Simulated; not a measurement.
# Single-point calculation, with input and output: YbPd₂Si₂

YbPd₂Si₂ (I4/mmm, 5 atoms in the cell), computed with DFT r2SCAN, scalar-relativistic, plane waves, PAW, no spin polarisation.

It belongs to a series of runs on one base structure; here: states of the whole zone by energy, transport at constant relaxation time. Figures and captions count atoms from 1; the log counts them from 0 in places.

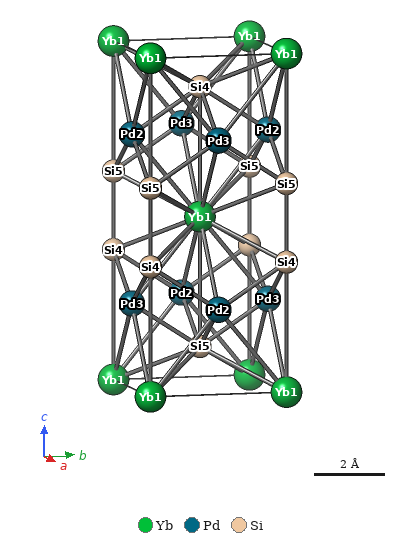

Figure 1. The input geometry (ball-and-stick view of the cell 2 times as large as that of the calculation, set on its symmetry axes, seen slightly off an axis; atoms are numbered from 1 in the order of the input). An atom can appear more than once, as a periodic image.

## Input
```yaml
crystal:
  lattice:
    - [-2.0416226424, 2.0416226424, 4.9433235532]
    - [2.0416226424, -2.0416226424, 4.9433235532]
    - [2.0416226424, 2.0416226424, -4.9433235532]
  atoms:
    - { symbol: Yb, position: [0.0, 0.0, 0.0] }
    - { symbol: Pd, position: [0.75, 0.25, 0.5] }
    - { symbol: Pd, position: [0.25, 0.75, 0.5] }
    - { symbol: Si, position: [0.3838377567, 0.3838377567, 0.0] }
    - { symbol: Si, position: [0.6161622433, 0.6161622433, 0.0] }
basis:
  ecutwfc: 500
  ecutrho_ratio: 4
kpoints:
  mp_grid: { grid: [10, 10, 10] }
hamiltonian:
  xc: r2scan
scf:
  occupations: { method: gaussian, width: 0.05 }
output:
  forces: true
  stress: true
  eigenvalues: true
  states_by_energy: { minimum_broadening: 0.05 }
```

Launched with:
```bash
dft run input.yaml --threads 8 --pin off --max-ram 15360MiB --backend cpu --events-out ev --progress --plain --runs-dir out
```

## Output
```
Engine: dft, aarch64-unknown-linux-gnu
Pseudopotentials: kind: paw
Pseudopotential: Yb, paw, valence charge 24, recommended cutoff 500 eV (meta_gga), Yb.paw
Pseudopotential: Pd, paw, valence charge 18, recommended cutoff 500 eV (meta_gga), Pd.paw
Pseudopotential: Si, paw, valence charge 4, recommended cutoff 500 eV (meta_gga), Si.paw
Functional definition: r2SCAN
  parameter k0 = 0.174
  parameter k1 = 0.065
  parameter a1 = 4.9479
  exchange = r2scan_x(k0 = k0, k1 = k1, a1 = a1)
  correlation = r2scan_c
Crystal: 5 atoms, lattice volume = 82.419 Å³
Basis set: ecut = 500 eV, 2131 PW (Γ), exchange–correlation on 180×180×180 points (64 copies of the dense FFT grid, shifted against one another)
Bands: 41, of which v1, the nominal top of the filled ones, is band 34 counted from 1 (33 counted from 0)
Symmetry: 16 space group operations
Space group: I4/mmm (ITA 139), of the structure as read, at distance tolerance 4.4e-5 Å
k-points: 102 of 1000
Non-local potential: Yb, projectors of the file, l = 0: 3, l = 1: 2, l = 2: 2, l = 3: 3
Non-local potential: Pd, projectors of the file, l = 0: 2, l = 1: 2, l = 2: 2, l = 3: 1
Non-local potential: Si, projectors of the file, l = 0: 2, l = 1: 2, l = 2: 2
PAW form: soft (Blöchl's): semilocal exchange-correlation on the pseudo side does not see the compensation charge
PAW frozen core: Yb, regenerated for the run's functional (the file was generated under x = pbe(κ = 0.804, μ = 0.2195149727645171), c = pbe(β = 0.06672455060314922))
PAW frozen core: Pd, regenerated for the run's functional (the file was generated under x = pbe(κ = 0.804, μ = 0.2195149727645171), c = pbe(β = 0.06672455060314922))
PAW frozen core: Si, regenerated for the run's functional (the file was generated under x = pbe(κ = 0.804, μ = 0.2195149727645171), c = pbe(β = 0.06672455060314922))
PAW one-centre angular grid: Yb, 2702 points (default); XC on 160 Gauss nodes
PAW one-centre angular grid: Pd, 590 points (default); XC on 160 Gauss nodes
PAW one-centre angular grid: Si, 302 points (default); XC on 160 Gauss nodes
Initial density: superposition of atomic densities (neutral atoms: chi_scale 0, normalization atom), corrected by the library's trained network
Initial wavefunctions: pseudopotential atomic-orbital guess
Functional: x = r2scan, c = r2scan; τ floored in thin density (d = 2e-4 eV/Å³)
SCF iter   1: F=—  HF=-29059.932866 eV  |F-HF|=—  |Δ(HF+E_count)|=         —  Δρ=3.68e-2  dr2=1.04e0  dr2_τ=4.27e-2  ethr=1.77e-3  ⟨swp⟩=6.9  Hψ=18489  notcnv=0  defer=26
preconditioner: auto → Kerker (q_TF=auto, 2.642 Å⁻¹)  [metal: Δε(μ)=0.007 eV  Ē_g=9.694 eV  σ=0.050 eV  W_gap=0.08  n_scr=32 (ndim 8)  ℏωp=28.9 eV  f_vac=0.000  D(μ)=2.12/eV (n_scr^D=10)]
SCF iter   2: F=—  HF=-29063.824043 eV  |F-HF|=—  |Δ(HF+E_count)|=    3.89e0  Δρ=3.42e-1  dr2=9.73e1  dr2_τ=1.77e-1  ethr=1.53e-3  ⟨swp⟩=4.8  Hψ=9817  notcnv=0  defer=187  recentre
SCF iter   3: F=—  HF=-29059.934678 eV  |F-HF|=—  |Δ(HF+E_count)|=    3.89e0  Δρ=2.87e-2  dr2=6.35e-1  dr2_τ=6.38e-3  ethr=1.53e-3  ⟨swp⟩=4.0  Hψ=11383  notcnv=0  defer=130
SCF iter   4: F=—  HF=-29059.872295 eV  |F-HF|=—  |Δ(HF+E_count)|=   6.24e-2  Δρ=8.65e-3  dr2=5.53e-2  dr2_τ=3.93e-4  ethr=9.34e-4  ⟨swp⟩=2.1  Hψ=5447  notcnv=0  defer=160
SCF iter   5: F=—  HF=-29059.867164 eV  |F-HF|=—  |Δ(HF+E_count)|=   5.13e-3  Δρ=2.56e-3  dr2=3.90e-3  dr2_τ=4.33e-4  ethr=8.13e-5  ⟨swp⟩=1.7  Hψ=5610  notcnv=0  defer=184
SCF iter   6: F=—  HF=-29059.870750 eV  |F-HF|=—  |Δ(HF+E_count)|=   3.59e-3  Δρ=9.38e-3  dr2=7.10e-2  dr2_τ=1.44e-4  ethr=5.74e-6  ⟨swp⟩=2.0  Hψ=7499  notcnv=0  defer=184
SCF iter   7: F=—  HF=-29059.869132 eV  |F-HF|=—  |Δ(HF+E_count)|=   1.62e-3  Δρ=4.41e-3  dr2=1.68e-2  dr2_τ=2.14e-5  ethr=5.74e-6  ⟨swp⟩=2.0  Hψ=4930  notcnv=0  defer=184
SCF iter   8: F=—  HF=-29059.868800 eV  |F-HF|=—  |Δ(HF+E_count)|=   3.32e-4  Δρ=3.40e-3  dr2=1.03e-2  dr2_τ=1.87e-5  ethr=5.74e-6  ⟨swp⟩=1.0  Hψ=4001  notcnv=0  defer=184
SCF iter   9: F=—  HF=-29059.868390 eV  |F-HF|=—  |Δ(HF+E_count)|=   4.10e-4  Δρ=1.60e-3  dr2=1.97e-3  dr2_τ=4.23e-6  ethr=5.74e-6  ⟨swp⟩=1.4  Hψ=4107  notcnv=0  defer=184
SCF iter  10: F=—  HF=-29059.868456 eV  |F-HF|=—  |Δ(HF+E_count)|=   6.66e-5  Δρ=1.76e-3  dr2=2.54e-3  dr2_τ=4.15e-6  ethr=2.90e-6  ⟨swp⟩=1.0  Hψ=4104  notcnv=0  defer=184
SCF iter  11: F=—  HF=-29059.868469 eV  |F-HF|=—  |Δ(HF+E_count)|=   1.28e-5  Δρ=1.60e-3  dr2=2.15e-3  dr2_τ=3.91e-6  ethr=2.90e-6  ⟨swp⟩=1.0  Hψ=3999  notcnv=0  defer=184
SCF iter  12: F=—  HF=-29059.868349 eV  |F-HF|=—  |Δ(HF+E_count)|=   1.20e-4  Δρ=1.95e-4  dr2=3.52e-5  dr2_τ=1.07e-7  ethr=2.90e-6  ⟨swp⟩=2.0  Hψ=4568  notcnv=0  defer=184
SCF iter  13: F=—  HF=-29059.868354 eV  |F-HF|=—  |Δ(HF+E_count)|=   5.07e-6  Δρ=2.19e-5  dr2=4.91e-7  dr2_τ=7.44e-9  ethr=5.17e-8  ⟨swp⟩=2.0  Hψ=7091  notcnv=0  defer=184
SCF iter  14: F=—  HF=-29059.868354 eV  |F-HF|=—  |Δ(HF+E_count)|=   9.85e-8  Δρ=2.29e-5  dr2=5.23e-7  dr2_τ=2.38e-9  ethr=7.21e-10  ⟨swp⟩=2.0  Hψ=7129  notcnv=0  defer=184
SCF iter  15: F=-29059.868354 eV  HF=-29059.868354 eV  |F-HF|=3.56e-8  |Δ(HF+E_count)|=   1.91e-8  Δρ=6.29e-6  dr2=5.58e-8  dr2_τ=2.06e-9  ethr=1.47e-10  ⟨swp⟩=10.6  Hψ=22874  notcnv=0
SCF 1 converged in 15 iterations: F = -29059.868354 eV  dr2 = 5.58e-8
  greatest PAW one-centre occupation: 1.003 electrons in one spin orbital (limit 2), on the Pd atom at site 2 (counted from 0), in its partial waves of l = 0
```

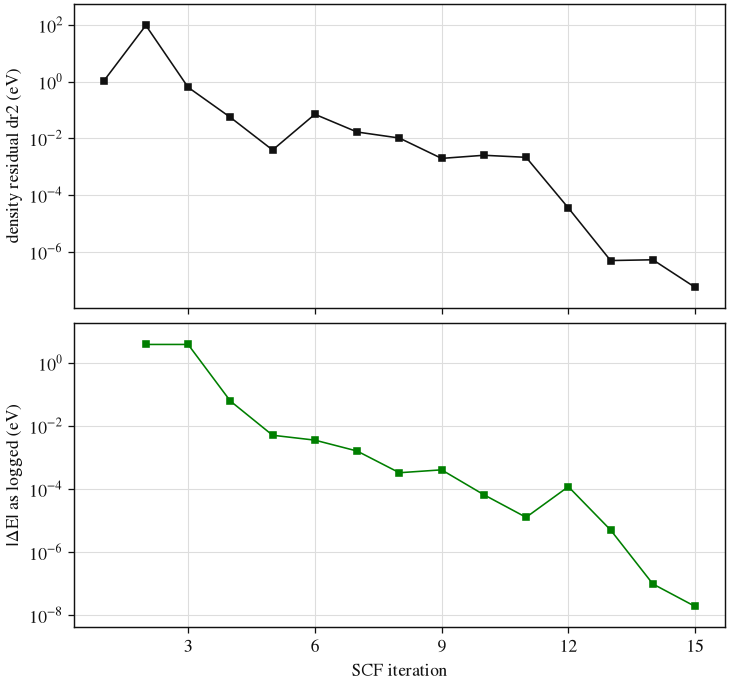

Figure 2. Convergence of the self-consistent field: density residual dr2 and size of the energy change against the SCF iteration. The residual falls unevenly and jumps up by a factor of two or more 2 times on the way down.

```
NSCF: frozen V_eff on 8 k-points
SCF converged after 15 iterations
Free energy (F): -29059.868354 eV
Harris-Foulkes:  -29059.868354 eV  (|F-HF|=3.56e-8)
Internal energy: -29059.864328 eV  (E = F + TS)
E sigma→0 (E₀):  -29059.866341 eV
Entropy (-TS):   -0.004026 eV (-0.805 meV/atom)
Fermi energy:    15.641473 eV
--- Per-component energies (eV) ---
  E_band       = -310.827537
  E_kinetic    = 1478.839359
  E_local      = -10604.006898  (includes V_loc(G=0)·N_el)
  E_nonlocal   = 1014.533071
  E_hartree    = 4560.734103
  E_xc         = -592.245085
  E_vxc        = -806.910263  (∫ρ·V_xc dr)
  E_paw        = -15939.103504  (= ΣΔE_a)
  E_vpaw       = -568.688382  (= ΣTr[D̂ρ^β])
  E_aug_tail   = 0.000219  (compensation charges beyond the density's cutoff)
  E_vtau       = 53.934441  (kinetic-family band-sum trace: ∫τ·v_τ [+ j·A + Jᵃ·Aᵃ] dr)
  E_ewald      = -8978.407760
  E_core_change = -0.207833  (= ΣΔE_core)
  E_smearing   = -0.004026  (= −TS)
  E_closure    = -0.000000  (closes the sum)
  Σ components = -29059.868354   (vs F -29059.868354, Δ=0.00e0)
--- Forces (eV/Å), atoms counted from 1 ---
  atom   1  Yb     0.00000000     0.00000000     0.00000000
  atom   2  Pd     0.00000000    -0.00000000     0.00000000
  atom   3  Pd    -0.00000000    -0.00000000     0.00000000
  atom   4  Si     0.00000000    -0.00000000    -0.00138503
  atom   5  Si     0.00000000    -0.00000000     0.00138503
  max |Σ_I F_I| component: 1.21e-16 eV/Å
--- Stress (GPa, compression-positive) ---
        3.651038       0.000000      -0.000000
        0.000000       3.651038       0.000000
        0.000000       0.000000       3.623639
  P = ⅓ Tr σ = 3.6419 GPa (36.419 kbar)
--- Band table (eV; the first three rows and the last of 102) ---
  k-point 0: bands = ["-72.0542", "-72.0331", "-37.2206", "-37.0155", "-37.0155", "-36.9414", "-36.9125", "-36.8858", "-36.8858", "-8.9337", "-8.8848", "-8.8848", "4.1537", "7.4498", "8.9197", "10.1428", "10.1428", "10.2054", "12.1087", "12.1087", "12.2179", "12.4041", "12.9985", "13.0604", "14.1664", "14.8532", "14.8532", "15.2120", "15.2120", "15.2610", "15.3423", "15.3532", "15.3532", "15.3768", "16.1001", "17.4045", "17.4045", "19.8642", "19.9253", "20.9708", "21.1073"]
  k-point 1: bands = ["-72.0532", "-72.0341", "-37.2205", "-37.0171", "-37.0020", "-36.9400", "-36.9139", "-36.8996", "-36.8846", "-8.9323", "-8.8933", "-8.8911", "4.3270", "7.5115", "9.0882", "9.9337", "10.2565", "10.3781", "11.5257", "12.0491", "12.3396", "12.8395", "12.9155", "12.9213", "13.3775", "14.7646", "15.1651", "15.1724", "15.2276", "15.2844", "15.3418", "15.3532", "15.3532", "15.3959", "15.6454", "16.6577", "18.2169", "19.9777", "20.7501", "21.3119", "21.5854"]
  k-point 2: bands = ["-72.0505", "-72.0367", "-37.2204", "-37.0212", "-36.9666", "-36.9362", "-36.9358", "-36.9174", "-36.8814", "-8.9288", "-8.9137", "-8.9075", "4.7795", "7.6650", "9.3509", "9.7755", "10.5744", "10.7204", "11.0899", "11.5520", "12.1848", "12.5779", "12.5783", "12.6385", "13.3566", "14.5223", "14.7974", "15.2736", "15.2940", "15.3059", "15.3137", "15.3700", "15.3705", "15.3868", "15.4364", "15.9071", "19.7001", "20.1862", "20.7947", "21.1329", "21.9545"]
  k-point 101: bands = ["-72.0542", "-72.0331", "-37.2270", "-37.0155", "-37.0155", "-36.9348", "-36.9124", "-36.8858", "-36.8858", "-8.9452", "-8.8836", "-8.8836", "5.1813", "5.9684", "9.0500", "10.2048", "10.2048", "10.2286", "11.0108", "11.8567", "11.8567", "11.8995", "13.0662", "14.1664", "14.4088", "14.4088", "15.2780", "15.3098", "15.3249", "15.3328", "15.3328", "15.5121", "15.5121", "15.7855", "17.2154", "19.5352", "19.9775", "20.0285", "20.0285", "20.3509", "21.0410"]
```

## Key numbers

| quantity | value |
| --- | --- |
| outcome | converged |
| space group (tolerance 0.01 Å) | I4/mmm (139) |
| electrons treated | 68 |
| free energy | −29059.8684 eV |
| Fermi energy | 15.641 eV |
| gap on the k-point mesh | none (metallic) |
| pressure | 3.64 GPa |
| largest force (length of the vector) | 0.001 eV/Å |
| hardware | 8 threads of Arm Neoverse V2, 24 GiB of memory available, shared host |
| wall time | 12 min (CPU time 1.5 h) |
| peak memory | 2.7 GiB |
